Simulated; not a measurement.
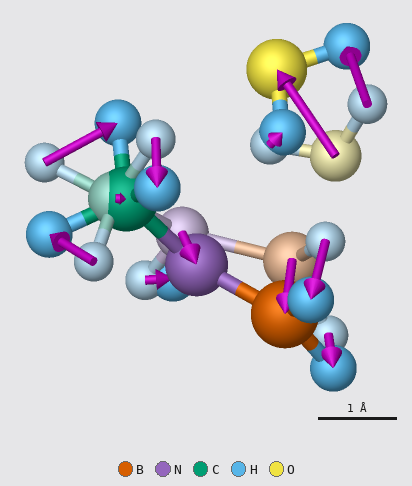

A relaxation of CH8BNO (started from a transition state, displaced along its imaginary mode). The starting structure is drawn faded, the final one solid; purple arrows show the displacements, at their true length. The two geometries are superimposed by the best rigid fit.

The picture is a ball-and-stick view, seen at a tilt.

All numbers below come from RKS PBE0-D4/def2-TZVP. Settings: force threshold 0.005 eV/Å; at most 200 steps.

### Describe the change and its energy.

The energy falls by 1.029 eV in 50 accepted moves (63 points after the start). Largest force component: 8.3 eV/Å at the start, 0.0045 eV/Å at the end. The line search rejected the trial steps at points 2, 8, 13, 15, 21, 27, 31, 40 and more of the run, counted from 0. The forces were under the threshold at step 50 (counted from 0), but the run went on from there. The atom that moves furthest after the best rigid fit is the O atom (1.41 Å). Largest moves by element: O 1.41 Å, H 1.37 Å, B 0.87 Å, N 0.54 Å, C 0.14 Å. Some distances before and after: B–O 1.753 → 3.685 Å, H–O 0.857 → 0.964 Å, B–N 1.482 → 1.386 Å, B–H 1.215 → 1.198 Å. Among the angles between lasting bonds that change: B–N–C 120.7° → 127.0°, H–B–H 116.6° → 122.5°, B–N–H 115.1° → 119.3°. Cost: 4.2 min on 4 threads of Intel Xeon @ 2.50GHz (shared host).
